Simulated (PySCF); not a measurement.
# C3H2FO (SMILES O=[C]/C=C/F): UHF/def2-SVP (density fitting with cc-pvqz-jkfit)

Aim: the vertical doublet–quartet gap of C3H2FO at UHF/def2-SVP (density fitting with cc-pvqz-jkfit), from 2 runs. Input form: a Python script.

The results are computed with PySCF 2.14.0.

2 further runs of the same task are left out: 2 set aside as unsound or not needed.

## Step 1: Starting point

C3H2FO has 7 atoms, charge 0, and is taken as a doublet. As SMILES, `O=[C]/C=C/F`. Geometry: relaxed at GFN2-xTB. This is one conformer, not always the lowest.

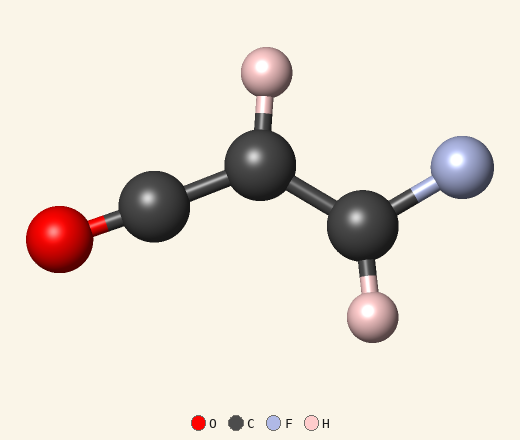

The structure, seen from a chosen angle (oxygen red, carbon dark grey, fluorine light blue, hydrogen pink).

## Step 2: A single-point energy at UHF/def2-SVP (density fitting with cc-pvqz-jkfit)

Input file job.py:

```python
# O=[C]/C=C/F
from pyscf import gto, scf

molecule = gto.M(
    atom='''
O     -1.910475    -4.059094     1.866199
C     -1.337775    -2.076185     1.094076
C     -0.768211     0.212915     0.256549
C      1.470717     1.002745    -0.861148
F      1.673239     3.427529    -1.599464
H     -2.240251     1.617643     0.478989
H      3.112738    -0.125553    -1.235201
''',
    unit='bohr',
    verbose=4,
    charge=0,
    basis='def2-svp',
    max_memory=1860,
    spin=1,
)

mf = scf.UHF(molecule)
mf = mf.density_fit(auxbasis='cc-pvqz-jkfit')
mf.conv_tol = 1e-10
mf.kernel()
if not mf.converged:
    mf = mf.newton().run(mf.mo_coeff, mf.mo_occ)

etot = mf.e_tot
print(f'total energy: {etot:.8f} hartree')
```

Launch:

```bash
$ OMP_NUM_THREADS=1 python job.py
```

Output:

```text
PySCF version 2.14.0

[INPUT] num. atoms = 7
[INPUT] num. electrons = 37
[INPUT] charge = 0
[INPUT] spin (= nelec alpha-beta = 2S) = 1
[INPUT] symmetry False subgroup None
[INPUT] Mole.unit = bohr
[INPUT] Symbol           X                Y                Z      unit          X                Y                Z       unit  Magmom
[INPUT]  1 O     -1.010979832032  -2.147980041782   0.987549981842 AA   -1.910475000000  -4.059094000000   1.866199000000 Bohr   0.0
[INPUT]  2 C     -0.707920043339  -1.098669787654   0.578960086215 AA   -1.337775000000  -2.076185000000   1.094076000000 Bohr   0.0
[INPUT]  3 C     -0.406519754378   0.112669765863   0.135759884284 AA   -0.768211000000   0.212915000000   0.256549000000 Bohr   0.0
[INPUT]  4 C      0.778269920113   0.530629802364  -0.455699896829 AA    1.470717000000   1.002745000000  -0.861148000000 Bohr   0.0
[INPUT]  5 F      0.885439947223   1.813770236567  -0.846399898487 AA    1.673239000000   3.427529000000  -1.599464000000 Bohr   0.0
[INPUT]  6 H     -1.185489775941   0.856019811004   0.253470063081 AA   -2.240251000000   1.617643000000   0.478989000000 Bohr   0.0
[INPUT]  7 H      1.647190013165  -0.066439786363  -0.653640220106 AA    3.112738000000  -0.125553000000  -1.235201000000 Bohr   0.0

[... 109 lines left out ...]
converged SCF energy = -288.757603410774  <S^2> = 0.86222407  2S+1 = 2.1092407
total energy: -288.75760341 hartree
```

Run time: 2.9 s. Hardware: 1 thread of Arm Neoverse V1, shared host; peak memory 0.14 GiB.

## Step 3: The quartet

Input file input.py:

```python
from pyscf import gto

system = gto.M(
    atom='''
O     -1.910475    -4.059094     1.866199
C     -1.337775    -2.076185     1.094076
C     -0.768211     0.212915     0.256549
C      1.470717     1.002745    -0.861148
F      1.673239     3.427529    -1.599464
H     -2.240251     1.617643     0.478989
H      3.112738    -0.125553    -1.235201
''',
    charge=0,
    spin=3,
    basis='def2-svp',
    max_memory=1860,
    verbose=3,
    unit='bohr',
)

mf = system.UHF()
mf = mf.density_fit(auxbasis='cc-pvqz-jkfit')
mf.conv_tol = 1e-10
mf.kernel()
if not mf.converged:
    mf = mf.newton().run(mf.mo_coeff, mf.mo_occ)

energy = mf.e_tot
print('Final energy', energy)
```

Launch:

```bash
$ OMP_NUM_THREADS=1 python input.py
```

Output:

```text
WARN: HOMO 0.015316414077974 >= LUMO -0.286337400445443

converged SCF energy = -288.619664853213  <S^2> = 3.8177274  2S+1 = 4.0337216
Final energy -288.6196648532126
```

Wall time 3 s (1 thread of Arm Neoverse V1, shared host); peak memory 0.15 GiB.

## Step 4: Results

Level: UHF/def2-SVP (density fitting with cc-pvqz-jkfit).

| quantity | value |
| --- | --- |
| doublet: total energy | -288.75760 Eh |
| doublet: dipole moment | 0.19 D |
| doublet: HOMO energy (highest over α and β) | -8.24 eV |
| doublet: LUMO energy (lowest over α and β) | 2.88 eV |
| doublet: ⟨S²⟩ | 0.862 |
| quartet: total energy | -288.61966 Eh |
| quartet: dipole moment | 1.53 D |
| quartet: HOMO energy (highest over α and β) | -7.46 eV |
| quartet: LUMO energy (lowest over α and β) | -0.86 eV |
| quartet: ⟨S²⟩ | 3.818 |
| vertical energy of the quartet above the doublet | 3.753 eV |

What this shows: At this shape the quartet lies 3.75 eV (362 kJ/mol) above the doublet. ⟨S²⟩ (doublet) is 0.86 where a pure doublet has 0.75: the reference is spin-contaminated.
